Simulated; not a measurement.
# Dielectric response of LiF (001) films, part 2 of 5

Aim: the electronic and static ε of rocksalt LiF (001) from films of several thicknesses in a field.

Plane-wave DFT, PBE, built-in PAW (set soft_1); PAW set soft_1 (the session's first sound run).

So far. Step 2 (Relaxation, 6 atoms, units 3): The gap is 6.83 eV, with the valence edge 7.65 eV and the conduction edge 0.82 eV under the upper vacuum level.

### 3. The relaxed film, single point, 6 atoms, units 3

The film was relaxed beforehand; a single point on the relaxed positions gives its levels and potential.

The input, input.yaml:

```yaml
crystal:
  lattice:
    - [2.84964033, 0.0, 0.0]
    - [0.0, 2.84964033, 0.0]
    - [0.0, 0.0, 22.03]
  atoms:
    - { symbol: Li, position: [0.5, 0.5, 0.409236088] }
    - { symbol: F, position: [0.0, 0.0, 0.4062384562] }
    - { symbol: Li, position: [0.0, 0.0, 0.5] }
    - { symbol: F, position: [0.5, 0.5, 0.4999999999] }
    - { symbol: Li, position: [0.5, 0.5, 0.590763912] }
    - { symbol: F, position: [0.0, 0.0, 0.5937615438] }
kpoints:
  mp_grid: { grid: [10, 10, 1] }
hamiltonian:
  xc: pbe
  pseudopotentials: { kind: paw, paw: { folder: soft_1 } }
scf:
  occupations: { method: fixed }
  convergence: { dr2_threshold: 1.0e-09 }
efield:
  axis: 3
  dipole_correction: true
  ramp_position: 0.97
  ramp_width: 0.06
output:
  eigenvalues: true
  write_potential: true
  write_density: true
  volumetric_format: npy
```

The run is started by

```console
$ dft run input.yaml --threads 4 --pin off --max-ram 8192MiB --backend cpu --events-out ev --progress --plain --runs-dir out
```

Numbers of over 12 decimals in the logs are rounded to 6 here.

Output:

```text
[...]
Crystal: 6 atoms, lattice volume = 178.894 Å³
Basis set: ecut = 420 eV, 3509 PW (Γ)
Bands: 21, of which v1, the nominal top of the filled ones, is band 15 counted from 1 (14 counted from 0)
Symmetry: 8 space group operations
k-points: 21 of 100
[...]
SCF iter   1: F=—  HF=-3050.773471 eV  |F-HF|=—  |Δ(HF+E_count)|=         —  Δρ=6.15e-2  dr2=7.19e0  ethr=3.10e-3  p=0.000 e·Å  D=3.99e-14 V/Å  ΔV_dip=-0.00 eV  dr2_dipole=7.67e-10  V_vac-E_F(+/−)=15.44/15.44 eV  ⟨swp⟩=5.4  Hψ=2020  notcnv=0  defer=82
[...]
SCF iter  11: F=-3048.246130 eV  HF=-3048.246130 eV  |F-HF|=2.64e-11  |Δ(HF+E_count)|=  7.16e-10  Δρ=1.53e-7  dr2=2.56e-11  ethr=3.33e-12  p=0.000 e·Å  D=7.89e-9 V/Å  ΔV_dip=-0.00 eV  dr2_dipole=5.73e-17  V_vac-E_F(+/−)=7.65/7.65 eV  ⟨swp⟩=10.8  Hψ=2088  notcnv=0
SCF 1 converged in 11 iterations: F = -3048.246130 eV  dr2 = 2.56e-11
[...]
SCF converged after 11 iterations
[...]
Free energy (F): -3048.246130 eV
[...]
Internal energy: -3048.246130 eV  (E = F + TS)
E sigma→0 (E₀):  -3048.246130 eV
Fermi energy:    -5.254969 eV
Dipole field:    D = -0.000000 V/Å  (p = -0.000000 e·Å, saw-weighted, corrected)
Work function:   Φ+ = 7.6471 eV   Φ− = 7.6471 eV
[...]
--- Band table (eV; the first three rows and the last of 21) ---
  k-point 0: bands = [... 11 lower, -5.5402, -5.5402, -5.3736, -5.3736, 1.5754, 1.6383, 2.5878, 3.2717, ... 2 higher]
  k-point 1: bands = [... 11 lower, -5.5268, -5.5139, -5.4639, -5.3600, 1.7616, 1.8080, 2.7741, 3.4499, ... 2 higher]
  k-point 2: bands = [... 11 lower, -5.7991, -5.4739, -5.4441, -5.3263, 2.3011, 2.3090, 3.3285, 3.9787, ... 2 higher]
  k-point 20: bands = [... 11 lower, -6.6048, -6.4259, -5.6825, -5.5935, 9.0490, 9.0660, 9.2941, 9.2941, ... 2 higher]
```

The job ended after 3 s (4 threads of Arm Neoverse V1, shared host; peak memory 0.4 GiB; 11 s of CPU time).

The column dr2 measures how far the density is from self-consistency, as an energy; F and HF (Harris–Foulkes) agree once it is small.

This step gave:

```yaml
gap_on_the_k_mesh: 6.830 eV
dipole_along_the_normal: -2.85e-9 e·Å
electron_affinity_upper_face: 0.8168 eV
```

Running mean over 2.015 Å of the planar mean; the ramp of the sawtooth is left out. Electron's electrostatic potential energy less the highest filled level against z:

```csv
z (Å),electron's electrostatic potential energy less the highest filled level (eV)
3,7.65
4,7.65
5,7.65
6,7.64
7,7.51
8,3.90
9,0.617
10,0.517
11,0.300
12,0.511
13,0.603
14,3.70
15,7.50
16,7.64
17,7.65
18,7.65
19,7.65
```

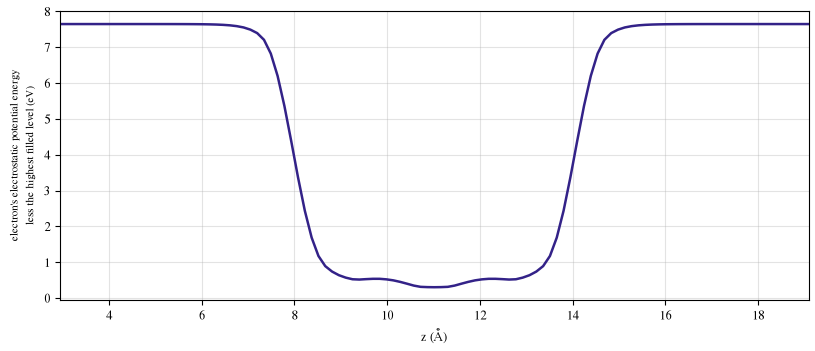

Electron's electrostatic potential energy less the highest filled level, plotted against z.

The gap is 6.83 eV, with the valence edge 7.65 eV and the conduction edge 0.82 eV under the upper vacuum level.

### 4. Single point, 6 atoms, units 3, field 0.1 V/Å

A sawtooth potential applies the field, turning back in the middle of the vacuum. With the dipole correction the typed value is the field outside the slab. The induced dipole is small, so the SCF threshold is tight.

Edit input.yaml of step 3 so:

```diff
@@ -19,3 +19,3 @@
   occupations: { method: fixed }
-  convergence: { dr2_threshold: 1.0e-09 }
+  convergence: { dr2_threshold: 1.0e-10 }
 efield:
@@ -23,6 +23,6 @@
   dipole_correction: true
-  ramp_position: 0.97
-  ramp_width: 0.06
+  ramp_position: 0.953
+  ramp_width: 0.094
+  amplitude: 0.1
 output:
-  eigenvalues: true
   write_potential: true
```

Output:

```text
[...]
Crystal: 6 atoms, lattice volume = 178.894 Å³
Basis set: ecut = 420 eV, 3509 PW (Γ)
Bands: 21, of which v1, the nominal top of the filled ones, is band 15 counted from 1 (14 counted from 0)
Symmetry: 8 space group operations
k-points: 21 of 100
[...]
SCF iter   1: F=—  HF=-3050.774873 eV  |F-HF|=—  |Δ(HF+E_count)|=         —  Δρ=6.15e-2  dr2=7.19e0  ethr=3.10e-3  p=0.033 e·Å  D=3.32e-2 V/Å  ΔV_dip=-0.73 eV  dr2_dipole=4.94e-4  V_vac-E_F(+/−)=16.00/14.81 eV  ⟨swp⟩=5.5  Hψ=2023  notcnv=0  defer=82
[...]
SCF iter  12: F=-3048.246913 eV  HF=-3048.246913 eV  |F-HF|=4.55e-13  |Δ(HF+E_count)|=  3.87e-11  Δρ=6.81e-8  dr2=4.29e-12  ethr=1.00e-12  p=0.016 e·Å  D=1.58e-2 V/Å  ΔV_dip=-0.35 eV  dr2_dipole=9.09e-17  V_vac-E_F(+/−)=8.30/6.73 eV  ⟨swp⟩=10.3  Hψ=2068  notcnv=0
SCF 1 converged in 12 iterations: F = -3048.246913 eV  dr2 = 4.29e-12
[...]
SCF converged after 12 iterations
[...]
Free energy (F): -3048.246913 eV
[...]
Internal energy: -3048.246913 eV  (E = F + TS)
E sigma→0 (E₀):  -3048.246913 eV
Fermi energy:    -5.159779 eV
Dipole field:    D = 0.015847 V/Å  (p = 0.015667 e·Å, saw-weighted, corrected)
Work function:   not extracted (applied field tilts the vacuum); planar V_es + V_field profile in the machine report
[...]
--- Band table (eV; the first three rows and the last of 21) ---
  k-point 0: bands = [... 11 lower, -5.5762, -5.5762, -5.3352, -5.3352, 1.3170, 1.8739, 2.3217, 3.4446, ... 2 higher]
  k-point 1: bands = [... 11 lower, -5.5525, -5.5323, -5.4313, -5.3191, 1.4962, 2.0510, 2.5063, 3.6234, ... 2 higher]
  k-point 2: bands = [... 11 lower, -5.7828, -5.4915, -5.4632, -5.2769, 2.0212, 2.5676, 3.0553, 4.1543, ... 2 higher]
  k-point 20: bands = [... 11 lower, -6.5924, -6.4263, -5.7476, -5.5291, 8.8711, 9.2408, 9.2794, 9.2794, ... 2 higher]
```

Elapsed: 3.2 s, on 4 threads; peak memory 0.38 GiB.

Numbers from this step:

```yaml
gap_on_the_k_mesh: 6.477 eV
dipole_along_the_normal: 0.01567 e·Å
```

The dipole is 0.0157 e·Å, and the gap on the mesh 6.477 eV.

### 5. Atoms held, 6 atoms, units 3, field -0.1 V/Å

Edit input.yaml of step 4 so:

```diff
@@ -25,3 +25,3 @@
   ramp_width: 0.094
-  amplitude: 0.1
+  amplitude: -0.1
 output:
```

Output:

```text
[...]
Crystal: 6 atoms, lattice volume = 178.894 Å³
Basis set: ecut = 420 eV, 3509 PW (Γ)
Bands: 21, of which v1, the nominal top of the filled ones, is band 15 counted from 1 (14 counted from 0)
Symmetry: 8 space group operations
k-points: 21 of 100
[...]
k-point 0: bands = [... 11 lower, -5.5762, -5.5762, -5.3352, -5.3352, 1.3170, 1.8739, 2.3217, 3.4446, ... 2 higher]
  k-point 1: bands = [... 11 lower, -5.5525, -5.5323, -5.4313, -5.3191, 1.4962, 2.0510, 2.5063, 3.6234, ... 2 higher]
  k-point 2: bands = [... 11 lower, -5.7828, -5.4915, -5.4632, -5.2769, 2.0212, 2.5676, 3.0553, 4.1543, ... 2 higher]
  k-point 20: bands = [... 11 lower, -6.5924, -6.4263, -5.7476, -5.5291, 8.8711, 9.2408, 9.2794, 9.2794, ... 2 higher]
[key lines of the parts left out:]
SCF converged after 12 iterations
Free energy (F): -3048.246913 eV
Fermi energy:    -5.159779 eV
Dipole field:    D = -0.015847 V/Å  (p = -0.015667 e·Å, saw-weighted, corrected)
```

The job ended after 3.2 s (4 threads; peak memory 0.38 GiB).

The dipole is -0.0157 e·Å, and the gap on the mesh 6.477 eV.

### 6. Response with the atoms held, 6 atoms, units 3

This step: plane-wave DFT, PBE, built-in PAW (set soft_1); response to a field along the normal, atoms held; PAW set soft_1.

The two fields give this film's response with the atoms held: the electronic part.

Numbers from this step:

| Item | Value |
| --- | --- |
| equivalent conductor thickness p/(ε₀AE) | 3.491 Å |
| distance between the outer atoms | 4.131 Å |
| thickness | 6.045 Å |

Local field over the applied field, running mean. From the potentials at -0.1 and 0.1 V/Å; running mean over 2.015 Å, taken twice. The local field over applied field by z:

| z (Å) | local field over applied field |
| --- | --- |
| 4 | 1.000 |
| 5 | 0.998 |
| 6 | 0.983 |
| 7 | 0.888 |
| 8 | 0.675 |
| 9 | 0.504 |
| 10 | 0.474 |
| 11 | 0.482 |
| 12 | 0.474 |
| 13 | 0.501 |
| 14 | 0.668 |
| 15 | 0.883 |
| 16 | 0.982 |
| 17 | 0.998 |
| 18 | 1.000 |

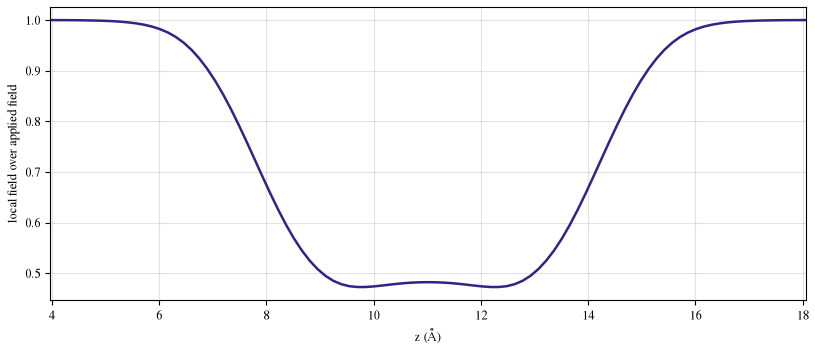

Local field over applied field against z.

The induced electron density oscillates, so the rows of the table below give means over windows of 1 Å about each position, cut where the curve ends. Its maxima inside the range that stand out by 2 % of the span (Å: e/Å³ per V/Å): 8.2: 0.00335, 9.0: 3.4e-4, 10.4: 0.00221, 12.5: 0.00255, 13.2: -1.1e-4. Its minima: 8.8: 1.1e-4, 9.5: -0.00255, 11.6: -0.00221, 13.1: -3.4e-4, 13.8: -0.00335.

Electrons, planar mean, per unit field. The induced electron density by z; means over each step:

```csv
z (Å),induced electron density (e/Å³ per V/Å)
4,5.0e-7
5,4.7e-6
6,6.1e-5
7,5.7e-4
8,0.00256
9,-1.9e-4
10,-1.3e-4
11,6.2e-5
12,-5.3e-6
13,3.3e-4
14,-0.00258
15,-6.1e-4
16,-6.5e-5
17,-5.1e-6
18,-5.2e-7
```

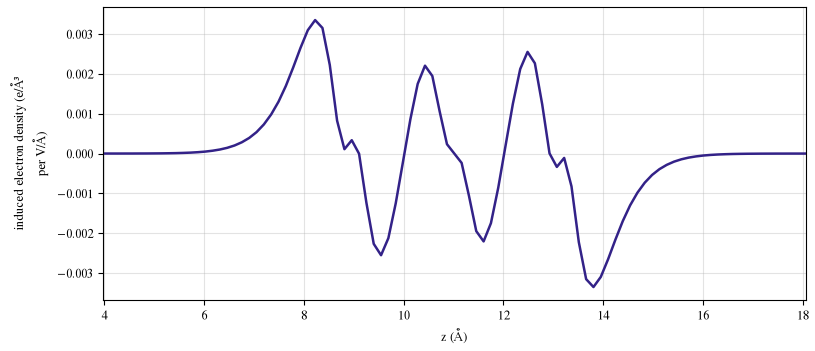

Induced electron density against z.

By hand: between -0.1 and 0.1 V/Å the dipole changes by 0.03133 e·Å, a slope of 0.1567 e·Å²/V. A perfect conductor of thickness t has p = ε₀AEt, so t = 180.95 × 0.1567 / 8.120 = 3.49 Å (e/ε₀ = 180.95 V·Å, A in Å²).

The induced dipole is that of a conductor 3.49 Å thick.

### 7. Field on, atoms free, 6 atoms, field 0.05 V/Å

This step: plane-wave DFT, PBE, built-in PAW (set soft_1); PAW set soft_1.

Now the atoms may follow the field. A weak field makes forces of meV/Å to tens of meV/Å, so the force tolerance is set well below the usual one.

Edit input.yaml of step 5 so:

```diff
@@ -23,5 +23,8 @@
   dipole_correction: true
-  ramp_position: 0.953
-  ramp_width: 0.094
-  amplitude: -0.1
+  ramp_position: 0.97
+  ramp_width: 0.06
+  amplitude: 0.05
+relax:
+  f_tol: 0.0006
+  max_steps: 70
 output:
```

Output:

```text
[...]
Crystal: 6 atoms, lattice volume = 178.894 Å³
Basis set: ecut = 420 eV, 3509 PW (Γ), exchange–correlation on 40×40×300 points (8 copies of the dense FFT grid, shifted against one another)
Bands: 21, of which v1, the nominal top of the filled ones, is band 15 counted from 1 (14 counted from 0)
Symmetry: 8 space group operations
k-points: 21 of 100
[...]
SCF iter   1: F=—  HF=-3050.773700 eV  |F-HF|=—  |Δ(HF+E_count)|=         —  Δρ=6.15e-2  dr2=7.19e0  ethr=3.10e-3  p=0.016 e·Å  D=1.66e-2 V/Å  ΔV_dip=-0.37 eV  dr2_dipole=1.23e-4  V_vac-E_F(+/−)=15.74/15.11 eV  ⟨swp⟩=5.5  Hψ=2021  notcnv=0  defer=82
[...]
SCF iter  12: F=-3048.245856 eV  HF=-3048.245856 eV  |F-HF|=1.50e-11  |Δ(HF+E_count)|=  5.87e-11  Δρ=9.25e-8  dr2=1.03e-11  ethr=1.00e-12  p=0.008 e·Å  D=7.92e-3 V/Å  ΔV_dip=-0.17 eV  dr2_dipole=1.19e-15  V_vac-E_F(+/−)=8.00/7.17 eV  ⟨swp⟩=6.1  Hψ=1906  notcnv=0
SCF 1 converged in 12 iterations: F = -3048.245856 eV  dr2 = 1.03e-11
[...]
relax step   1: F+E_penalty+E_count = -3048.24585588 eV  Δ(F+E_penalty+E_count) = +0.000e0 eV  max|allowed force component| = 2.572e-2 eV/Å  Δτ_max = 0.0000 Å  (12 SCF iters, accepted)
[...]
SCF iter   6: F=-3048.245972 eV  HF=-3048.245972 eV  |F-HF|=3.09e-11  |Δ(HF+E_count)|=   2.11e-9  Δρ=1.76e-7  dr2=1.68e-11  ethr=1.00e-12  p=0.011 e·Å  D=1.15e-2 V/Å  ΔV_dip=-0.25 eV  dr2_dipole=7.20e-13  V_vac-E_F(+/−)=7.98/7.23 eV  ⟨swp⟩=5.0  Hψ=2301  notcnv=0
SCF 2 converged in 6 iterations: F = -3048.245972 eV  dr2 = 1.68e-11
[...]
relax step   2: F+E_penalty+E_count = -3048.24597219 eV  Δ(F+E_penalty+E_count) = -1.163e-4 eV  max|allowed force component| = 2.038e-2 eV/Å  Δτ_max = 0.0020 Å  (6 SCF iters, accepted)
SCF iter   1: F=—  HF=-3048.246033 eV  |F-HF|=—  |Δ(HF+E_count)|=         —  Δρ=6.82e-5  dr2=4.34e-5  ethr=8.71e-7  p=0.011 e·Å  D=1.15e-2 V/Å  ΔV_dip=-0.25 eV  dr2_dipole=1.40e-5  V_vac-E_F(+/−)=7.98/7.23 eV  ⟨swp⟩=2.0  Hψ=1004  notcnv=0  defer=84
[...]
SCF iter   6: F=-3048.246011 eV  HF=-3048.246011 eV  |F-HF|=3.05e-11  |Δ(HF+E_count)|=  2.46e-10  Δρ=1.41e-7  dr2=1.80e-11  ethr=1.00e-12  p=0.014 e·Å  D=1.41e-2 V/Å  ΔV_dip=-0.31 eV  dr2_dipole=7.37e-13  V_vac-E_F(+/−)=7.97/7.28 eV  ⟨swp⟩=7.0  Hψ=1995  notcnv=0
SCF 3 converged in 6 iterations: F = -3048.246011 eV  dr2 = 1.80e-11
relax step   3: F+E_penalty+E_count = -3048.24601080 eV  Δ(F+E_penalty+E_count) = -3.861e-5 eV  max|allowed force component| = 2.064e-3 eV/Å  Δτ_max = 0.0015 Å  (6 SCF iters, accepted)
[...]
relax step   4: F+E_penalty+E_count = -3048.24601144 eV  Δ(F+E_penalty+E_count) = -6.405e-7 eV  max|allowed force component| = 6.539e-4 eV/Å  Δτ_max = 0.0003 Å  (5 SCF iters, accepted)
[...]
relax step   5: F+E_penalty+E_count = -3048.24601107 eV  Δ(F+E_penalty+E_count) = +3.704e-7 eV  max|allowed force component| = 1.853e-3 eV/Å  Δτ_max = 0.0004 Å  (5 SCF iters, rejected (line search))
SCF iter   1: F=—  HF=-3048.246013 eV  |F-HF|=—  |Δ(HF+E_count)|=         —  Δρ=8.17e-6  dr2=6.65e-7  ethr=1.40e-8  p=0.014 e·Å  D=1.38e-2 V/Å  ΔV_dip=-0.30 eV  dr2_dipole=2.54e-7  V_vac-E_F(+/−)=7.98/7.28 eV  ⟨swp⟩=2.0  Hψ=937  notcnv=0  defer=27
[...]
SCF iter   5: F=-3048.246012 eV  HF=-3048.246012 eV  |F-HF|=1.64e-11  |Δ(HF+E_count)|=  2.84e-10  Δρ=5.84e-8  dr2=3.09e-12  ethr=1.00e-12  p=0.014 e·Å  D=1.42e-2 V/Å  ΔV_dip=-0.31 eV  dr2_dipole=5.70e-14  V_vac-E_F(+/−)=7.97/7.28 eV  ⟨swp⟩=7.0  Hψ=1959  notcnv=0
SCF 6 converged in 5 iterations: F = -3048.246012 eV  dr2 = 3.09e-12
relax step   6: F+E_penalty+E_count = -3048.24601161 eV  Δ(F+E_penalty+E_count) = -1.709e-7 eV  max|allowed force component| = 1.520e-4 eV/Å  Δτ_max = 0.0002 Å  (5 SCF iters, accepted)
NSCF: frozen V_eff on 21 k-points
[...]
SCF converged after 5 iterations
[...]
Free energy (F): -3048.246012 eV
[...]
Internal energy: -3048.246012 eV  (E = F + TS)
E sigma→0 (E₀):  -3048.246012 eV
Fermi energy:    -5.254104 eV
Dipole field:    D = 0.014185 V/Å  (p = 0.014023 e·Å, saw-weighted, corrected)
Work function:   not extracted (applied field tilts the vacuum); planar V_es + V_field profile in the machine report
[...]
--- Forces (eV/Å), atoms counted from 1 ---
  atom   1  Li     0.00000000     0.00000000    -0.00012657
  atom   2  F      0.00000000     0.00000000    -0.00006766
  atom   3  Li    -0.00000000     0.00000000     0.00015202
  atom   4  F      0.00000000     0.00000000     0.00006519
  atom   5  Li     0.00000000     0.00000000    -0.00004513
  atom   6  F     -0.00000000     0.00000000     0.00002248
  max |Σ_I F_I| component: 3.31e-7 eV/Å
--- Band table (eV; the first three rows and the last of 21) ---
  k-point 0: bands = [... 11 lower, -5.5403, -5.5403, -5.3739, -5.3739, 1.5251, 1.6811, 2.5413, 3.3208, ... 2 higher]
  k-point 1: bands = [... 11 lower, -5.5272, -5.5140, -5.4640, -5.3603, 1.7063, 1.8559, 2.7271, 3.4992, ... 2 higher]
  k-point 2: bands = [... 11 lower, -5.7995, -5.4740, -5.4442, -5.3265, 2.2322, 2.3708, 3.2799, 4.0289, ... 2 higher]
  k-point 20: bands = [... 11 lower, -6.6056, -6.4248, -5.6824, -5.5935, 9.0206, 9.0934, 9.2918, 9.2918, ... 2 higher]
--- Relaxed structure (6 steps of the walk, 5 accepted, 0 SCFs on fresh bases) ---
  F+E_penalty+E_count = -3048.24601161 eV   max|allowed force component| = 1.520e-4 eV/Å
  atoms:
    - { symbol: Li, position: [0.5, 0.5, 0.409304] }
    - { symbol: F, position: [0, 0.0, 0.406097] }
    - { symbol: Li, position: [0, 0.0, 0.500094] }
    - { symbol: F, position: [0.5, 0.5, 0.499940] }
    - { symbol: Li, position: [0.5, 0.5, 0.590886] }
    - { symbol: F, position: [0, 0.0, 0.593679] }
```

Elapsed: 9 s, on 4 threads; peak memory 0.39 GiB; 34 s of CPU time.

No atom moved by 0.005 Å in the relaxation.

Numbers from this step:

```yaml
gap_on_the_k_mesh: 6.779 eV
dipole_along_the_normal: 0.01402 e·Å
```

The relaxation took 6 steps and lowered the energy by 1.6e-4 eV; the largest force on the free atoms ends at 1.5e-4 eV/Å.

The dipole is 0.0140 e·Å, and the gap on the mesh 6.779 eV.

### 8. Relaxing in the field, 6 atoms, field -0.05 V/Å

The opposite sign, again from the field-free geometry; the difference of the two cancels what relaxes without a field.

Edit input.yaml of step 7 so:

```diff
@@ -25,3 +25,3 @@
   ramp_width: 0.06
-  amplitude: 0.05
+  amplitude: -0.05
 relax:
```

Output:

```text
[...]
Crystal: 6 atoms, lattice volume = 178.894 Å³
Basis set: ecut = 420 eV, 3509 PW (Γ), exchange–correlation on 40×40×300 points (8 copies of the dense FFT grid, shifted against one another)
Bands: 21, of which v1, the nominal top of the filled ones, is band 15 counted from 1 (14 counted from 0)
Symmetry: 8 space group operations
k-points: 21 of 100
[...]
--- Relaxed structure (6 steps of the walk, 5 accepted, 0 SCFs on fresh bases) ---
  F+E_penalty+E_count = -3048.24601161 eV   max|allowed force component| = 1.520e-4 eV/Å
  atoms:
    - { symbol: Li, position: [0.5, 0.5, 0.409114] }
    - { symbol: F, position: [0, 0.0, 0.406321] }
    - { symbol: Li, position: [0, 0.0, 0.499906] }
    - { symbol: F, position: [0.5, 0.5, 0.500060] }
    - { symbol: Li, position: [0.5, 0.5, 0.590696] }
    - { symbol: F, position: [0, 0.0, 0.593903] }
[key lines of the parts left out:]
SCF converged after 5 iterations
Free energy (F): -3048.246012 eV
Fermi energy:    -5.254104 eV
Dipole field:    D = -0.014185 V/Å  (p = -0.014023 e·Å, saw-weighted, corrected)
```

Wall time 8.9 s (4 threads); peak memory 0.39 GiB; 34 s of CPU time.

Hardly anything moved in the relaxation; the energy changed by under 0.2 meV an atom.

The relaxation took 6 steps and lowered the energy by 1.6e-4 eV; the largest force on the free atoms ends at 1.5e-4 eV/Å.

The dipole is -0.0140 e·Å, and the gap on the mesh 6.779 eV.

### 9. Response with the atoms relaxed, 6 atoms, units 3

This step: plane-wave DFT, PBE, built-in PAW (set soft_1); response to a field along the normal, atoms relaxed; PAW set soft_1.

The two relaxed runs give the static response.

Numbers from this step:

- equivalent conductor thickness p/(ε₀AE): 6.250 Å
- distance between the outer atoms: 4.132 Å

Local field over the applied field, running mean. From the potentials at -0.05 and 0.05 V/Å; running mean over 2.015 Å, taken twice. The local field over applied field by z:

```
z (Å)  local field over applied field
    4                           1.000
    5                           0.998
    6                           0.979
    7                           0.781
    8                           0.430
    9                           0.174
   10                          0.0353
   11                         -0.0166
   12                          0.0362
   13                           0.166
   14                           0.417
   15                           0.773
   16                           0.977
   17                           0.998
   18                           1.000
```

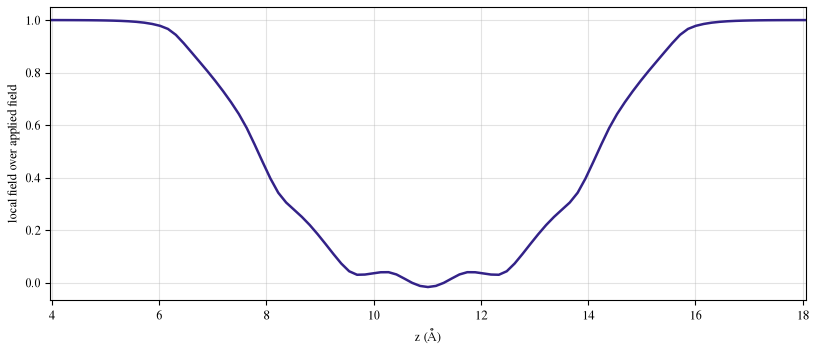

Local field over applied field against z.

The induced dipole is that of a conductor 6.25 Å thick.

[end of part 2 of 5]

[Logs are printed without paths, hosts, clocks, repeated set-up lines and the standing remarks that a program may print on its own settings, such as how far it seeks lower states.]

[Hosts, paths, dates, database ids (printed as entryN), source tags and the programs' standing remarks are cut or masked in the printed files.]

[Maps of the electrostatic potential energy from the program leave out the sawtooth potential of an applied field or a dipole correction, so their vacuum need not be flat; planar profiles and work functions include it.]
